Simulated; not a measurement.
# Geometry relaxation of TiH$_{4}$O$_{4}$

- system: TiH$_{4}$O$_{4}$
- method: PBE0/def2-SVP, RKS

The geometry comes from this level: PBE0-D4/def2-TZVP. Figures and captions count atoms from 1; the log counts them from 0 in places.

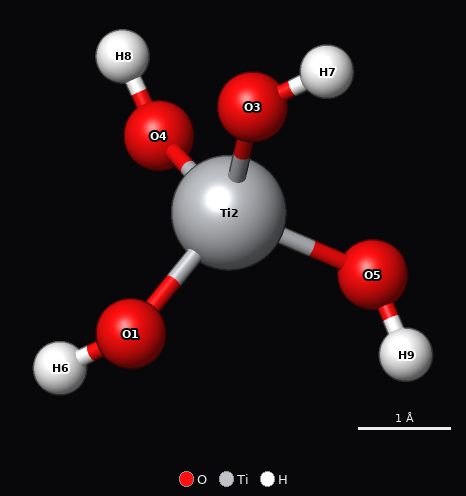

Figure 1. The input geometry (ball-and-stick view, seen at a tilt; atoms are numbered from 1 in the order of the input). Sticks mark near contacts. Bond lengths as drawn: H–O 0.96 Å and O–Ti 1.80 Å.

## Input file
```yaml
crystal:
  periodic: [false, false, false]
  atoms:
    - {symbol: O, position_ang: [-0.125250, 1.268390, -1.272730]}
    - {symbol: Ti, position_ang: [0.000070, 0.000090, -0.000050]}
    - {symbol: O, position_ang: [1.651710, -0.715310, -0.066120]}
    - {symbol: O, position_ang: [-1.235630, -1.279200, -0.283830]}
    - {symbol: O, position_ang: [-0.290490, 0.726280, 1.622320]}
    - {symbol: H, position_ang: [-0.813470, 1.413950, -1.922910]}
    - {symbol: H, position_ang: [2.270980, -0.885970, 0.644480]}
    - {symbol: H, position_ang: [-1.123140, -2.176250, -0.600550]}
    - {symbol: H, position_ang: [-0.334770, 1.648010, 1.879390]}
basis:
  gaussian:
    orbitals: def2-SVP
hamiltonian:
  xc: pbe0
relax: {}
```

Hardware: 1 thread of Arm Neoverse V1, 24 GiB of memory available, shared host.

Launch command:
```bash
dft run run.yaml --threads 1 --pin off --max-ram 3480MiB --events-out events.jsonl --progress --plain --runs-dir runs
```

## What the program printed
```
The last accepted step is kept in runs//last_step.txt (removed where the run ends without a failure and the disk answers)
Functional definition: PBE0
  name "PBE0"
  parameter a = 0.25
  parameter kappa = 0.804
  parameter beta = 0.06672455060314922
  exchange = (1 - a)*pbe_x(kappa = kappa, mu = beta*pi^2/3) + a*exact_x
  correlation = pbe_c(beta = beta)
1180 factors; integrals over basis functions are off by at most 2.0e-4 eV
mean field evaluation 1: about -31331.6421 eV, gradient 1.0e2 eV
mean field evaluation 2: about -31040.2295 eV, gradient 4.2e2 eV
mean field evaluation 4: about -31349.4069 eV, gradient 2.4e1 eV
mean field evaluation 8: about -31350.6867 eV, gradient 3.3e-1 eV
mean field evaluation 16: about -31350.6869 eV, gradient 3.6e-5 eV
mean field -31350.68689370 eV, -1152.1164930846 hartree, gradient 3.6e-5 eV, S^2 0.000000; 0 other end points of the search recorded, 0 dependent functions left out
the calculation of the forces begins
reference -31350.68697499 eV, -1152.1164960722 hartree; 29, 29 occupied and 78, 78 virtual orbitals, 1180 factors
relax step   1: F+E_penalty+E_count = -31350.68689370 eV  Δ(F+E_penalty+E_count) = +0.000e0 eV  max|allowed force component| = 5.281e-1 eV/Å  Δτ_max = 0.0000 Å  (29 SCF iters, accepted)
these checks for a lower state are left out or cut short: starts, cluster_reference, orbital_swaps, neighbouring_geometries, increment
1180 factors; integrals over basis functions are off by at most 2.0e-4 eV
mean field -31350.70029186 eV, -1152.1169854581 hartree, gradient 1.9e-5 eV, S^2 0.000000; 0 other end points of the search recorded, 0 dependent functions left out
the calculation of the forces begins
reference -31350.70037296 eV, -1152.1169884384 hartree; 29, 29 occupied and 78, 78 virtual orbitals, 1180 factors
relax step   2: F+E_penalty+E_count = -31350.70029186 eV  Δ(F+E_penalty+E_count) = -1.340e-2 eV  max|allowed force component| = 1.200e-1 eV/Å  Δτ_max = 0.0128 Å  (32 SCF iters, accepted)
these checks for a lower state are left out or cut short: starts, cluster_reference, orbital_swaps, neighbouring_geometries, increment
1180 factors; integrals over basis functions are off by at most 2.0e-4 eV
mean field -31350.70112759 eV, -1152.1170161706 hartree, gradient 1.8e-5 eV, S^2 0.000000; 0 other end points of the search recorded, 0 dependent functions left out
the calculation of the forces begins
reference -31350.70120863 eV, -1152.1170191488 hartree; 29, 29 occupied and 78, 78 virtual orbitals, 1180 factors
relax step   3: F+E_penalty+E_count = -31350.70112759 eV  Δ(F+E_penalty+E_count) = -8.357e-4 eV  max|allowed force component| = 6.633e-3 eV/Å  Δτ_max = 0.0056 Å  (26 SCF iters, accepted)
1180 factors; integrals over basis functions are off by at most 2.0e-4 eV
mean field evaluation 32: about -31350.7011 eV, gradient 1.8e-5 eV
```

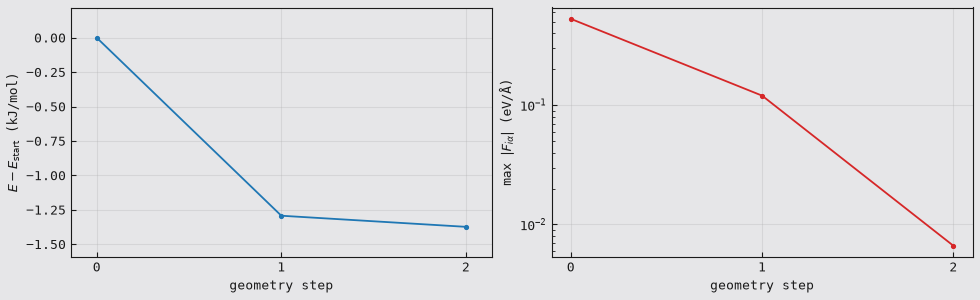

Figure 2. Progress of the relaxation, step by step (the first geometry is step 0 here and step 1 in the log).

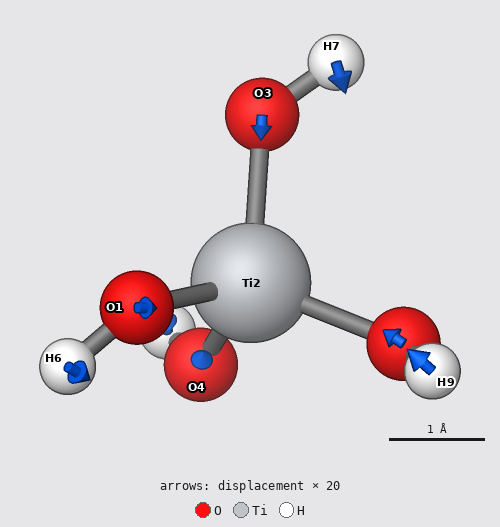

Figure 3. The starting structure with the displacements as blue arrows, magnified 20 times (ball-and-stick view, seen at a tilt). The two geometries are laid on each other by the best rigid fit. The energy falls by 1.37 kJ/mol in 2 geometry steps. The largest force component goes from 0.53 to 0.0066 eV/Å. The largest moves after the best rigid fit, 0.018 Å, are those of H6, H7, H8 and H9. Largest moves by element: H 0.018 Å, O 0.014 Å. Ti stays in place. Among the contacts that change: O1–Ti2 1.801 → 1.787 Å. (Atoms are counted from 1 in the order of the input.)

```
mean field -31350.70112759 eV, -1152.1170161706 hartree, gradient 1.8e-5 eV, S^2 0.000000; 1 other end points of the search recorded, 0 dependent functions left out
the calculation of the forces begins
reference -31350.70120863 eV, -1152.1170191488 hartree; 29, 29 occupied and 78, 78 virtual orbitals, 1180 factors
Total energy: -31350.70120863 eV, -1152.1170191488 hartree
Atom 0 at    -0.125906     1.260510    -1.261086 Å, force     0.002556     0.004601    -0.004060 eV/Å
Atom 1 at     0.000064     0.000068    -0.000049 Å, force     0.000061     0.000049    -0.000202 eV/Å
Atom 2 at     1.637940    -0.712667    -0.065071 Å, force     0.005531    -0.001590    -0.002981 eV/Å
Atom 3 at    -1.226408    -1.268654    -0.284552 Å, force    -0.005955    -0.002799     0.000976 eV/Å
Atom 4 at    -0.285330     0.720927     1.610422 Å, force    -0.002375    -0.000360     0.006633 eV/Å
Atom 5 at    -0.821373     1.405177    -1.908927 Å, force    -0.001590    -0.002094     0.002219 eV/Å
Atom 6 at     2.254369    -0.886048     0.652050 Å, force    -0.002850     0.000447     0.001667 eV/Å
Atom 7 at    -1.108848    -2.166734    -0.606936 Å, force     0.003049     0.001416    -0.000884 eV/Å
Atom 8 at    -0.324498     1.647412     1.864149 Å, force     0.001572     0.000330    -0.003369 eV/Å
Dipole moment:    -0.000245    -0.000002     0.000244 e Å
```

## Trajectory as extended XYZ (Å, eV, eV/Å), 3 frames, from step=1 to step=3
```
9
Properties=species:S:1:pos:R:3:forces:R:3 step=1 energy=-31350.68689
O    -0.1253    1.2684   -1.2727    0.1904  -0.3256   0.4485
Ti    0.0001    0.0001   -0.0001    0.0000  -0.0002  -0.0006
O     1.6517   -0.7153   -0.0661   -0.5281   0.2034  -0.1522
O    -1.2356   -1.2792   -0.2838    0.2587   0.5049   0.1375
O    -0.2905    0.7263    1.6223    0.0792  -0.3830  -0.4333
H    -0.8135    1.4140   -1.9229   -0.1535   0.0108  -0.1216
H     2.2710   -0.8860    0.6445    0.1084  -0.0272   0.1612
H    -1.1231   -2.1763   -0.6006    0.0474  -0.1750  -0.0671
H    -0.3348    1.6480    1.8794   -0.0024   0.1919   0.0276
9
Properties=species:S:1:pos:R:3:forces:R:3 step=2 energy=-31350.70029
O    -0.1254    1.2625   -1.2639    0.0395  -0.0764   0.1006
Ti    0.0001    0.0001   -0.0001    0.0000   0.0000  -0.0003
O     1.6413   -0.7133   -0.0657   -0.1200   0.0474  -0.0299
O    -1.2289   -1.2710   -0.2842    0.0626   0.1121   0.0305
O    -0.2867    0.7219    1.6135    0.0178  -0.0832  -0.1006
H    -0.8186    1.4075   -1.9131   -0.0302  -0.0011  -0.0192
H     2.2592   -0.8856    0.6495    0.0158  -0.0042   0.0319
H    -1.1131   -2.1694   -0.6046    0.0130  -0.0300  -0.0133
H    -0.3279    1.6473    1.8685    0.0016   0.0355   0.0004
9
Properties=species:S:1:pos:R:3:forces:R:3 step=3 energy=-31350.70113
O    -0.1259    1.2605   -1.2611    0.0026   0.0046  -0.0041
Ti    0.0001    0.0001    0.0000    0.0001   0.0000  -0.0002
O     1.6379   -0.7127   -0.0651    0.0055  -0.0016  -0.0030
O    -1.2264   -1.2687   -0.2846   -0.0060  -0.0028   0.0010
O    -0.2853    0.7209    1.6104   -0.0024  -0.0004   0.0066
H    -0.8214    1.4052   -1.9089   -0.0016  -0.0021   0.0022
H     2.2544   -0.8860    0.6521   -0.0029   0.0004   0.0017
H    -1.1088   -2.1667   -0.6069    0.0030   0.0014  -0.0009
H    -0.3245    1.6474    1.8641    0.0016   0.0003  -0.0034
```

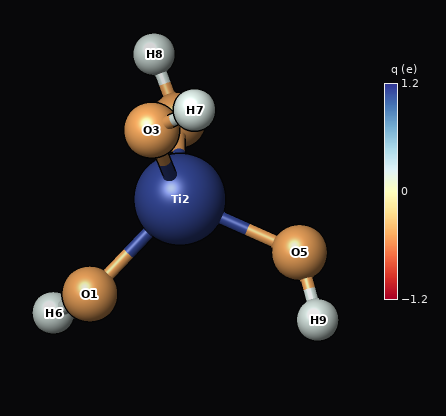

Figure 4. Mulliken charges, as the colour of each atom (ball-and-stick view, seen at a tilt; atoms are numbered from 1 in the order of the input). By element: O −0.48, Ti +1.11 and H +0.20 e.

## Results in brief

- outcome: converged
- total energy: −1152.117019 hartree
- basis functions: 107
- largest force: 0.007 eV/Å
- SCF solution under orbital rotations: stable
- dipole moment: 0.00 D
- wall time: 26 s
- peak memory: 0.25 GiB
